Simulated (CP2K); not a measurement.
# C 1s spectrum of hexafluoroacetone

The C K edge of one free molecule of hexafluoroacetone (C₃OF₆), computed by linear-response time-dependent DFT in CP2K (PBE with 45 % exact exchange, aug-cc-pVDZ basis) at a relaxed geometry; the core level is corrected by the GW2X method. Each line is drawn as a Gaussian of 0.4 eV full width. Dashed lines mark the ionisation thresholds that lie within the plot.

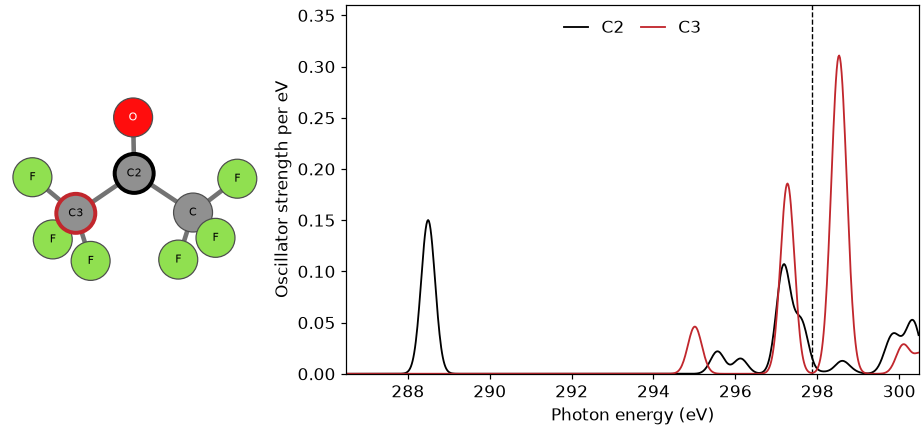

The first maxima lie at 288.5 eV for C2 (bonded to two C and O) and 295.0 eV, a weak one, for C3 (bonded to C and three F). The level of C3 is the deepest: its ionisation energy, 301.3 eV, exceeds that of C2 by 3.4 eV. C3 stands for two atoms with the same bonds; the curves are for one atom. C 1s lines computed in this way lie anywhere from about right to 2.5 eV too high, depending on the molecule; vibrations are left out. Lines above the threshold stand for a continuum and depend on the basis set.

Cost of the run (CP2K, core-level spectrum, PBEh(45%), all-electron, C3F6O, 10 atoms, basis aug-cc-pVDZ): 40 s of wall time on 2 threads of Arm Neoverse V1, shared host.
